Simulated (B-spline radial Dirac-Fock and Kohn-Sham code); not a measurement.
Americium in charge state +4 (Am⁴⁺) in the configuration [Rn] 5f5. The calculation used Dirac–Fock ΔSCF energies in intermediate coupling of the two holes, Coulomb rates, valence shells as spectators (a B-spline radial atomic code).

Before looking at the plot, say what to expect. Its caption: The Auger multiplet of an L3 hole with both final holes in M45, lines labelled by the leading pair of holes and J, as sticks. Kinetic energies count from the vacuum level; very weak lines are left out. Lines are named by their largest jj component, which in light atoms can differ from the customary names.

The strongest line is L3-M4M5 J=4 at 10.346 keV (47 % of the multiplet), followed by L3-M5M5 J=4 at 10.569 keV (26 %), L3-M4M5 J=3 at 10.367 keV (8.0 %), L3-M5M5 J=2 at 10.557 keV (7.8 %). The lines shown span 10.12 keV to 10.57 keV.

The computed plot:

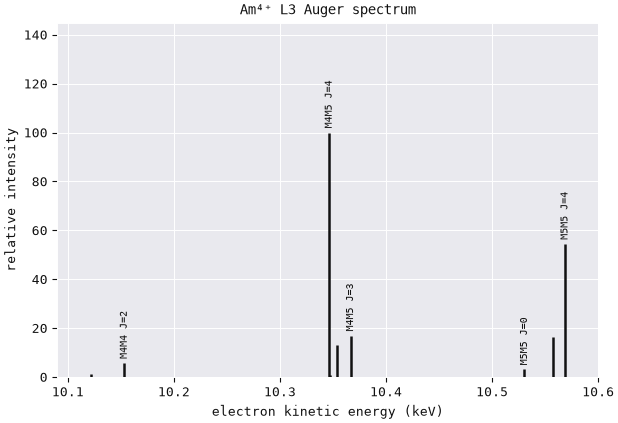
